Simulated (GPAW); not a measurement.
# 1 ML Co on Ag(001), 2 substrate layers: a list in the functional

Aim: see how far moments and order energies of 1 ML Co on Ag(001), 2 substrate layers move with the functional, and what each set costs.

Program: GPAW 26.7.0. Level of theory: several functionals; plane waves with GPAW's PAW setups, scalar-relativistic. Results are calculated unless marked as measured.

### 1. Starting point

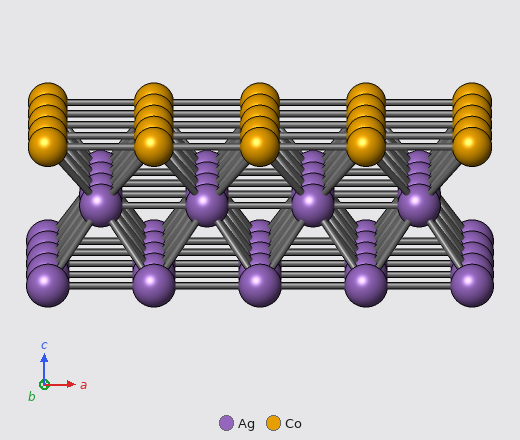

The cell as given, nearly edge on (silver purple, cobalt orange). 4×4×1 cells are drawn. Some periodic images of atoms are drawn too.

The cell holds 3 atoms: 2 Ag and 1 Co. Cell: a = 2.889 Å, b = 2.889 Å, c = 17.800 Å, α = 90.0°, β = 90.0°, γ = 90.0°. pseudomorphic film on the substrate's lattice, hard-sphere layer spacings, unrelaxed, 14 A of vacuum. Vacuum lies along c.

As a file:

```cif
data_structure
_symmetry_space_group_name_H-M 'P 1'
_symmetry_Int_Tables_number 1
_cell_length_a 2.8889
_cell_length_b 2.8889
_cell_length_c 17.7998
_cell_angle_alpha 90.000
_cell_angle_beta 90.000
_cell_angle_gamma 90.000
_cell_volume 148.55
loop_
_atom_site_label
_atom_site_type_symbol
_atom_site_fract_x
_atom_site_fract_y
_atom_site_fract_z
_atom_site_occupancy
Ag1 Ag 0.00000 0.00000 0.39326 1
Ag2 Ag 0.50000 0.50000 0.50803 1
Co3 Co 0.00000 0.00000 0.60674 1
```

### 2. Set 1 (LDA), start ferro +

Each set takes another functional on the same cell and mesh.

The input, order1.py:

```python
import json
import numpy as np
from ase import Atoms
from ase.parallel import paropen, parprint
from gpaw import GPAW

atoms = Atoms(['Ag', 'Ag', 'Co'],
    cell=[[2.888885, 0.0, 0.0],
         [0.0, 2.888885, 0.0],
         [0.0, 0.0, 17.799791]],
    scaled_positions=[[0.0, 0.0, 0.393263],
         [0.5, 0.5, 0.508026],
         [0.0, 0.0, 0.606737]],
    pbc=True,
    magmoms=[0.0, 0.0, 2.0])
atoms.calc = GPAW(mode={'name': 'pw', 'ecut': 550},
    xc='LDA',
    kpts={'size': (10, 10, 1), 'gamma': True},
    occupations={'name': 'fermi-dirac', 'width': 0.1},
    convergence={'density': 1e-05, 'energy': 1e-05},
    maxiter=200,
    symmetry={'tolerance': 1e-4},
    txt='order1.txt')
e = atoms.get_potential_energy(force_consistent=True)
res = {'free_energy': e, 'energy_sigma0': atoms.get_potential_energy(), 'fermi_energy': atoms.calc.get_fermi_level()}
res['moments'] = atoms.get_magnetic_moments().tolist()
res['total'] = atoms.get_magnetic_moment()
parprint('site moments (muB):', np.round(res['moments'], 3))
parprint(f"total moment: {res['total']:.3f} muB")
parprint(f'free energy: {e:.6f} eV')
atoms.calc.write('order1.gpw')
with paropen('results.json', 'w') as f:
    json.dump(res, f)
```

Launch:

```bash
OMP_NUM_THREADS=1 mpirun -n 2 gpaw python order1.py > order1.log
```

The program printed:

```text
site moments (muB): [-0.004  0.01   1.879]
total moment: 1.921 muB
free energy: -14.028065 eV

--- order1.txt ---
Input parameters:
  mode=PW(ecut=550),
  convergence={'density': 1e-05, 'energy': 1e-05},
  kpts=MonkhorstPack(size=(10, 10, 1), gamma=True),
  maxiter=200,
  occupations=Occupations(name='fermi-dirac', width=0.1),
  symmetry=Symmetry(tolerance=0.0001),
  xc=XC(name='LDA')

Diagonalizing LCAO Hamiltonian
Converting LCAO to pw mode
   .------.
  /|      |
 * |      |
 | |      |
 | |      |
 | |      |
 | |      |
 | |      |
 | |      |
 | |      |
 | |      |
 Co|      |
 | | Ag   |
 | |      |
 | |      |
 Ag|      |
 | |      |
 | |      |
 | |      |
 | |      |
 | |      |
 | |      |
 | .------.
 |/      /
 *------*

Atoms  # Å, Bohr magnetons
|   | symbol |        x |        y |         z |    initial magnetic moments |
|---|--------|----------|----------|-----------|-----------------------------|
| 0 |     Ag | 0.000000 | 0.000000 |  6.999999 | ( 0.0000,  0.0000,  0.0000) |
| 1 |     Ag | 1.444443 | 1.444443 |  9.042757 | ( 0.0000,  0.0000,  0.0000) |
| 2 |     Co | 0.000000 | 0.000000 | 10.799792 | ( 0.0000,  0.0000,  2.0000) |

Unit cell  # Å
| periodic |        x |        y |         z |   lengths |    angles |
|----------|----------|----------|-----------|-----------|-----------|
|      yes | 2.888885 | 0.000000 |  0.000000 |  2.888885 | 90.000000 |
|      yes | 0.000000 | 2.888885 |  0.000000 |  2.888885 | 90.000000 |
|      yes | 0.000000 | 0.000000 | 17.799791 | 17.799791 | 90.000000 |

Number of symmetries: 8

BZ-sampling:
  Number of BZ points: 100
  Number of IBZ points: 21

  Monkhorst-Pack size: [10, 10, 1]
  Monkhorst-Pack shift: [0.05, 0.05, 0.0]

Plane wave coefficients: 4389
Cutoff: 550.0 eV

Spin-components: 2 (collinear spins)
Bands:           31
Projectors:      18
Spin-degeneracy: 1
Datatype:        complex128

Parallelization:
  kpt:    2
  domain: 1
  band:   1

Density:
  Valence electrons: 43.0
  Components: 2
  Grid points: [16 16 98]
  Charge: 0.0  # |e|

Potential:
  Grid points: [16 16 98]

[... setups left out ...]
Reference energy: -326767.331211  # eV

eigensolver:
  PPCG
  Converge bands: occupied
  niter=2

density mixing:
  MSR1-Mixer
  Pratt-step length: 0.05
  Maximum mixing coefficient: 0.75
  Old densities: 10
  SVD Regularization: 0.005
  Good broyden scale: 1.0
  Trust region scale: 1.0
  Backstep threshold: 4.0
  History deletion threshold: 6.0
  Fourier metric: weight=20.0, sigma=0.015

occupation numbers:
  Fermi-Dirac:
    width: 0.1000  # eV

poisson solver:
  ecut: 4400.0  # eV

xc functional:
  name: None

convergence criteria:
- Maximum integral of absolute [dens]ity change: 1e-05 electrons / valence electron
- Maximum [total energy] change in last 3 cyles: 1e-05 eV / valence electron
- Maximum integral of absolute [eigenst]ate change: 4e-08 eV^2 / valence electron
maximum number of iterations: 200

SCF iterations
|iter     |      energy | eigst |  dens |  magmom |
|---------|-------------|-------|-------|---------|
|iter:   1|       0s |  -18.264013 | -0.11 |       |  +2.0018|
|iter:   2|       6s |  -15.281098 | -0.96 | -0.79 |  +1.9130|
|iter:   3|      12s |  -14.495260 | -1.94 | -1.09 |  +1.9364|
|iter:   4|      18s |  -14.098283 | -1.83 | -1.31 |  +1.9266|
|iter:   5|      25s |  -13.999376 | -2.17 | -1.52 |  +1.9178|
|iter:   6|      31s |  -13.964107 | -2.59 | -1.68 |  +1.9189|
|iter:   7|      37s |  -13.961782 | -3.43 | -1.95 |  +1.9177|
|iter:   8|      43s |  -13.961889 | -3.53 | -2.10 |  +1.9143|
|iter:   9|      50s |  -13.963011 | -4.06 | -2.47 |  +1.9151|
|iter:  10|      56s |  -13.963334 | -4.91 | -2.81 |  +1.9187|
|iter:  11|      62s |  -13.963385c| -5.43 | -3.09 |  +1.9201|
|iter:  12|      68s |  -13.963305c| -5.90 | -3.36 |  +1.9208|
|iter:  13|      74s |  -13.963310c| -6.70 | -4.01 |  +1.9209|
|iter:  14|      81s |  -13.963305c| -7.51c| -4.29 |  +1.9210|
|iter:  15|      83s |  -13.963306c| -7.85c| -4.81 |  +1.9210|
|iter:  16|      86s |  -13.963305c| -7.80c| -5.09c|  +1.9210|

Converged in 16 steps
Energy contributions relative to reference atoms: (reference = -326767.331211)

Energy contributions:
  Kinetic:          -2.101714
  Coulomb:           0.468643
  Zero:              0.193431
  External:          0.000000
  Xc:              -12.458905
  Entropy:          -0.129520
  Spinorbit:         0.000000
  ----------------------------
  Free energy:     -14.028065
  Extrapolated:    -13.963305

dipole moment: (-16.796860, -16.796860, -0.005295)  # |e|*Ang

Total magnetic moment: (0.000000, 0.000000, 1.921047)

Local magnetic moments
|        x |        y |         z |
|----------|----------|-----------|
| 0.000000 | 0.000000 | -0.004383 |  # Ag   0
| 0.000000 | 0.000000 |  0.009732 |  # Ag   1
| 0.000000 | 0.000000 |  1.878654 |  # Co   2

Fermi level: -0.692
Eigenvalues  # (at kpt = [0.000, 0.000, 0.000])
| band index |      eig [eV] | occ [0-1] |      eig [eV] | occ [0-1] |
|------------|---------------|-----------|---------------|-----------|
|          0 |       -56.144 |     1.000 |       -56.120 |     1.000 |
|        ... |               |           |               |           |
|         15 |        -3.836 |     1.000 |        -3.803 |     1.000 |
|         16 |        -3.836 |     1.000 |        -3.803 |     1.000 |
|         17 |        -3.601 |     1.000 |        -3.596 |     1.000 |
|         18 |        -3.247 |     1.000 |        -1.836 |     1.000 |
|         19 |        -2.588 |     1.000 |        -1.372 |     0.999 |
|         20 |        -2.234 |     1.000 |        -0.802 |     0.750 |
|         21 |        -2.220 |     1.000 |        -0.475 |     0.102 |
|         22 |        -2.220 |     1.000 |        -0.475 |     0.102 |
|         23 |        -1.162 |     0.991 |        -0.171 |     0.005 |
|         24 |         1.036 |     0.000 |         1.124 |     0.000 |
|         25 |         3.771 |     0.000 |         3.786 |     0.000 |
|         26 |         4.568 |     0.000 |         4.580 |     0.000 |
|         27 |         5.325 |     0.000 |         5.359 |     0.000 |
|         28 |         7.598 |     0.000 |         7.620 |     0.000 |
|         29 |         8.616 |     0.000 |         8.676 |     0.000 |
|         30 |        10.694 |     0.000 |        10.835 |     0.000 |

No gap
No difference between direct/indirect transitions
```

Elapsed: 99 s, on 2 MPI ranks of Arm Neoverse N1, shared host; peak memory 0.54 GiB; 3.3 min of CPU time.

Spin moment in the augmentation sphere by atom:

```tsv
atom	spin moment in the augmentation sphere (μB)
Ag1	0.00
Ag2	0.01
Co3	1.88
```

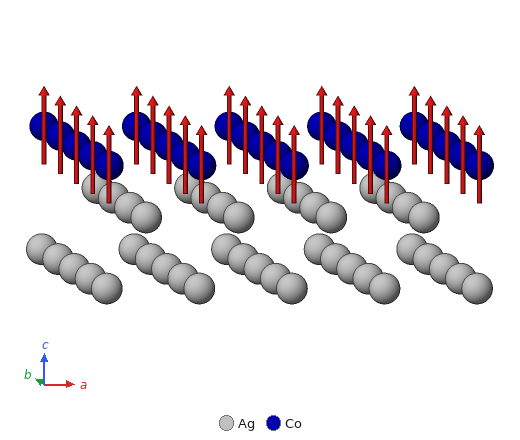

Spin moment in the augmentation sphere as arrows, the longest 1.88 μB. Up and down stand for the sign. Arrows give size and sign along the axis of quantisation, drawn up and down the page. 4×4×1 cells are drawn. Some periodic images of atoms are drawn too.

Read from the output:

```yaml
magnetization: 1.921 μB
final_state: ferromagnetic
```

After 16 cycles the largest moment stands at 1.88 μB.

### 3. Set 1 (LDA), start antiferro q=(1/2,1/2,0) +-

The second start gives the energy difference between the two end states, the quantity that is followed from set to set. Its q is in fractions of the reciprocal vectors of the first run's cell.

The input, order2.py:

```python
import json
import numpy as np
from ase import Atoms
from ase.parallel import paropen, parprint
from gpaw import GPAW

atoms = Atoms(['Ag', 'Ag', 'Ag', 'Ag', 'Co', 'Co'],
    cell=[[5.77777, 0.0, 0.0],
         [2.888885, 2.888885, 0.0],
         [0.0, 0.0, 17.799791]],
    scaled_positions=[[0.0, 0.0, 0.393263],
         [0.5, 0.0, 0.393263],
         [0.0, 0.5, 0.508026],
         [0.5, 0.5, 0.508026],
         [0.0, 0.0, 0.606737],
         [0.5, 0.0, 0.606737]],
    pbc=True,
    magmoms=[0.0, 0.0, 0.0, 0.0, 2.0, -2.0])
atoms.calc = GPAW(mode={'name': 'pw', 'ecut': 550},
    xc='LDA',
    kpts={'size': (5, 10, 1), 'gamma': True},
    occupations={'name': 'fermi-dirac', 'width': 0.1},
    convergence={'density': 1e-05, 'energy': 1e-05},
    maxiter=200,
    symmetry={'tolerance': 1e-4},
    txt='order2.txt')
e = atoms.get_potential_energy(force_consistent=True)
res = {'free_energy': e, 'energy_sigma0': atoms.get_potential_energy(), 'fermi_energy': atoms.calc.get_fermi_level()}
res['moments'] = atoms.get_magnetic_moments().tolist()
res['total'] = atoms.get_magnetic_moment()
parprint('site moments (muB):', np.round(res['moments'], 3))
parprint(f"total moment: {res['total']:.3f} muB")
parprint(f'free energy: {e:.6f} eV')
atoms.calc.write('order2.gpw')
with paropen('results.json', 'w') as f:
    json.dump(res, f)
```

Launch:

```bash
OMP_NUM_THREADS=1 mpirun -n 2 gpaw python order2.py > order2.log
```

The program printed:

```text
UserWarning: Initial realspace grid (32,24,98) inconsistent with symmetries.
UserWarning: Initial realspace grid (32,24,98) inconsistent with symmetries.
UserWarning: Using symmetrized grid: (32,32,98).

UserWarning: Using symmetrized grid: (32,32,98).

site moments (muB): [ 0.007 -0.007  0.     0.     1.721 -1.721]
total moment: 0.000 muB
free energy: -27.614340 eV

--- order2.txt ---
Input parameters:
  mode=PW(ecut=550),
  convergence={'density': 1e-05, 'energy': 1e-05},
  kpts=MonkhorstPack(size=(5, 10, 1), gamma=True),
  maxiter=200,
  occupations=Occupations(name='fermi-dirac', width=0.1),
  symmetry=Symmetry(tolerance=0.0001),
  xc=XC(name='LDA')

Diagonalizing LCAO Hamiltonian
Converting LCAO to pw mode

       Co     Co

           Ag     Ag

       Ag     Ag

Atoms  # Å, Bohr magnetons
|   | symbol |        x |        y |         z |    initial magnetic moments |
|---|--------|----------|----------|-----------|-----------------------------|
| 0 |     Ag | 0.000000 | 0.000000 |  6.999999 | ( 0.0000,  0.0000,  0.0000) |
| 1 |     Ag | 2.888885 | 0.000000 |  6.999999 | ( 0.0000,  0.0000,  0.0000) |
| 2 |     Ag | 1.444443 | 1.444443 |  9.042757 | ( 0.0000,  0.0000,  0.0000) |
| 3 |     Ag | 4.333328 | 1.444443 |  9.042757 | ( 0.0000,  0.0000,  0.0000) |
| 4 |     Co | 0.000000 | 0.000000 | 10.799792 | ( 0.0000,  0.0000,  2.0000) |
| 5 |     Co | 2.888885 | 0.000000 | 10.799792 | ( 0.0000,  0.0000, -2.0000) |

Number of symmetries: 4

BZ-sampling:
  Number of BZ points: 50
  Number of IBZ points: 18

  Monkhorst-Pack size: [5, 10, 1]
  Monkhorst-Pack shift: [0.0, 0.05, 0.0]

Plane wave coefficients: 8742
[...]
Converged in 22 steps
Energy contributions relative to reference atoms: (reference = -653534.662422)

Energy contributions:
  Kinetic:          -1.401527
  Coulomb:          -1.216710
  Zero:              0.378591
  External:          0.000000
  Xc:              -24.923643
  Entropy:          -0.451051
  Spinorbit:         0.000000
  ----------------------------
  Free energy:     -27.614340
  Extrapolated:    -27.388814

dipole moment: (-85.422469, -33.584872, 0.003286)  # |e|*Ang

Total magnetic moment: (0.000000, 0.000000, 0.000001)

Local magnetic moments
|        x |        y |         z |
|----------|----------|-----------|
| 0.000000 | 0.000000 |  0.006817 |  # Ag   0
| 0.000000 | 0.000000 | -0.006817 |  # Ag   1
| 0.000000 | 0.000000 |  0.000000 |  # Ag   2
| 0.000000 | 0.000000 |  0.000000 |  # Ag   3
| 0.000000 | 0.000000 |  1.721367 |  # Co   4
| 0.000000 | 0.000000 | -1.721366 |  # Co   5

Fermi level: -0.714
Eigenvalues  # (at kpt = [0.000, 0.000, 0.000])
| band index |      eig [eV] | occ [0-1] |      eig [eV] | occ [0-1] |
|------------|---------------|-----------|---------------|-----------|
|          0 |       -56.100 |     1.000 |       -56.100 |     1.000 |
|        ... |               |           |               |           |
|         34 |        -2.698 |     1.000 |        -2.698 |     1.000 |
|         35 |        -2.671 |     1.000 |        -2.671 |     1.000 |
|         36 |        -2.369 |     1.000 |        -2.369 |     1.000 |
|         37 |        -2.297 |     1.000 |        -2.297 |     1.000 |
[...]
|         47 |         1.938 |     0.000 |         1.938 |     0.000 |
|         48 |         3.770 |     0.000 |         3.770 |     0.000 |
|         49 |         4.571 |     0.000 |         4.571 |     0.000 |
|        ... |               |           |               |           |
|         55 |         6.373 |     0.000 |         6.373 |     0.000 |

No gap
No difference between direct/indirect transitions
```

The job ended after 13 min (2 MPI ranks; peak memory 1.1 GiB).

Spin moment in the augmentation sphere by atom:

```tsv
atom	spin moment in the augmentation sphere (μB)
Ag1	0.01
Ag2	-0.01
Ag3	0.00
Ag4	0.00
Co5	1.72
Co6	-1.72
```

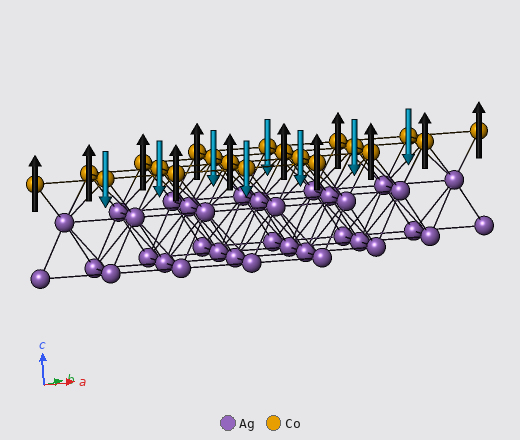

Spin moment in the augmentation sphere as arrows, the longest 1.72 μB. Up and down stand for the sign. Arrows give size and sign along the axis of quantisation, drawn up and down the page. The two directions have two colours. 2×3×1 cells are drawn. Some periodic images of atoms are drawn too.

Numbers from this step:

* magnetization: 0 μB
* final state: antiferromagnetic

This start lies +220.9 meV a seeded atom from the first; its largest moment is 1.72 μB.

### 4. Set 2 (revPBE), start ferro +

order1.py is the script of step 2 with these lines changed:

```diff
@@ -16,3 +16,3 @@
 atoms.calc = GPAW(mode={'name': 'pw', 'ecut': 550},
-    xc='LDA',
+    xc='revPBE',
     kpts={'size': (10, 10, 1), 'gamma': True},
```

Launch:

```bash
OMP_NUM_THREADS=1 mpirun -n 2 gpaw python order1.py > order1.log
```

The program printed:

```text
Input parameters:
  mode=PW(ecut=550),
  convergence={'density': 1e-05, 'energy': 1e-05},
  kpts=MonkhorstPack(size=(10, 10, 1), gamma=True),
  maxiter=200,
  occupations=Occupations(name='fermi-dirac', width=0.1),
  symmetry=Symmetry(tolerance=0.0001),
  xc=XC(name='revPBE')

Diagonalizing LCAO Hamiltonian
Converting LCAO to pw mode
   .------.
  /|      |
 * |      |
 | |      |
 | |      |
 | |      |
 | |      |
 | |      |
[...]
Co|      |
 | | Ag   |
[...]
Ag|      |
[...]
| |      |
 | |      |
 | |      |
[...]
|iter:   2|       7s |  -11.449289 | -1.12 | -0.80 |  +1.9142|
|iter:   3|      13s |  -10.810281 | -2.14 | -1.12 |  +1.9364|
|iter:   4|      20s |  -10.485395 | -2.02 | -1.32 |  +1.9274|
|iter:   5|      27s |  -10.427007 | -2.48 | -1.52 |  +1.9248|
|iter:   6|      34s |  -10.416653 | -2.65 | -1.64 |  +1.9329|
[...]
[... 103 iterations left out ...]
[...]
|iter: 120|     781s |  -10.447489 | -4.68 | -3.96 |  +1.9401|
|iter: 121|     788s |  -10.449562 | -3.78 | -3.71 |  +1.9562|
|iter: 122|     795s |  -10.447534 | -3.92 | -3.12 |  +1.9412|
|iter: 123|     801s |  -10.449593 | -3.79 | -3.33 |  +1.9261|
```

Run time: 14 min. Hardware: 2 MPI ranks; peak memory 0.57 GiB.

The run was cut off at its time limit.

It was cut off while still iterating. More time helps where the residual falls; where it has stalled, the mixing must change.

### 5. Set 2 (revPBE), start antiferro q=(1/2,1/2,0) +-

order2.py is the script of step 3 with these lines changed:

```diff
@@ -19,3 +19,3 @@
 atoms.calc = GPAW(mode={'name': 'pw', 'ecut': 550},
-    xc='LDA',
+    xc='revPBE',
     kpts={'size': (5, 10, 1), 'gamma': True},
```

Launch:

```bash
OMP_NUM_THREADS=1 mpirun -n 2 gpaw python order2.py > order2.log
```

The program printed:

```text
UserWarning: Initial realspace grid (32,24,98) inconsistent with symmetries.
UserWarning: Initial realspace grid (32,24,98) inconsistent with symmetries.
UserWarning: Using symmetrized grid: (32,32,98).

UserWarning: Using symmetrized grid: (32,32,98).

site moments (muB): [ 0.005 -0.005  0.     0.     1.861 -1.861]
total moment: 0.000 muB
free energy: -20.764055 eV

--- order2.txt ---
Input parameters:
[...]
|         37 |        -1.746 |     1.000 |        -1.746 |     1.000 |
[...]
|         47 |         2.446 |     0.000 |         2.446 |     0.000 |
|         48 |         3.704 |     0.000 |         3.704 |     0.000 |
|         49 |         4.529 |     0.000 |         4.529 |     0.000 |
|        ... |               |           |               |           |
|         55 |         7.026 |     0.000 |         7.026 |     0.000 |

No gap
No difference between direct/indirect transitions

[key lines of the parts left out:]
Free energy:     -20.764055
Converged in 24 steps
dipole moment: (-84.696916, -33.304568, -0.012084)  # |e|*Ang
Fermi level: -0.113
```

It took 14 min on 2 MPI ranks; peak memory 1.2 GiB; 29 min of CPU time.

This step gave:

* magnetization: 0 μB
* final state: antiferromagnetic
* largest moment: 1.861 μB

The largest moment moves by +0.14 μB from set 1, at 1.2 times its CPU time.

### 6. Set 3 (PBE), start ferro +

order1.py is the script of step 4 with these lines changed:

```diff
@@ -16,3 +16,3 @@
 atoms.calc = GPAW(mode={'name': 'pw', 'ecut': 550},
-    xc='revPBE',
+    xc='PBE',
     kpts={'size': (10, 10, 1), 'gamma': True},
```

Launch:

```bash
OMP_NUM_THREADS=1 mpirun -n 2 gpaw python order1.py > order1.log
```

The program printed:

```text
site moments (muB): [-0.006  0.003  1.943]
total moment: 1.935 muB
free energy: -11.548548 eV

--- order1.txt ---
Input parameters:
  mode=PW(ecut=550),
  convergence={'density': 1e-05, 'energy': 1e-05},
  kpts=MonkhorstPack(size=(10, 10, 1), gamma=True),
  maxiter=200,
  occupations=Occupations(name='fermi-dirac', width=0.1),
  symmetry=Symmetry(tolerance=0.0001),
  xc=XC(name='PBE')

Diagonalizing LCAO Hamiltonian
[...]
|         17 |        -3.302 |     1.000 |        -3.296 |     1.000 |
|         18 |        -2.896 |     1.000 |        -1.610 |     1.000 |
[...]
|         27 |         5.433 |     0.000 |         5.461 |     0.000 |
|         28 |         7.719 |     0.000 |         7.729 |     0.000 |
|         29 |         8.764 |     0.000 |         8.808 |     0.000 |
|         30 |        11.145 |     0.000 |        11.270 |     0.000 |

No gap
No difference between direct/indirect transitions

[key lines of the parts left out:]
Free energy:     -11.548548
Converged in 22 steps
dipole moment: (-16.687803, -16.687803, -0.011853)  # |e|*Ang
Fermi level: -0.308
```

It took 2.5 min on 2 MPI ranks; peak memory 0.56 GiB; 5.1 min of CPU time.

This step gave:

```
magnetization  : 1.935 μB
final state    : ferromagnetic
largest moment : 1.943 μB
```

The largest moment moves by +0.06 μB from set 1, at 1.5 times its CPU time.

[end of part 1 of 2]

[Logs and program files are shortened in this print: banners, set-up blocks, solver, clock and traceback lines can be left out without a mark of their own.]

[Logs are printed without paths, hosts, clocks, repeated set-up lines and the standing remarks that a program may print on its own settings, such as how far it seeks lower states.]

[Hosts, paths, dates, database ids (printed as entryN), source tags and the programs' standing remarks are cut or masked in the printed files.]

[Where a cell is said to come from a database of computed structures, the database is the Materials Project.]
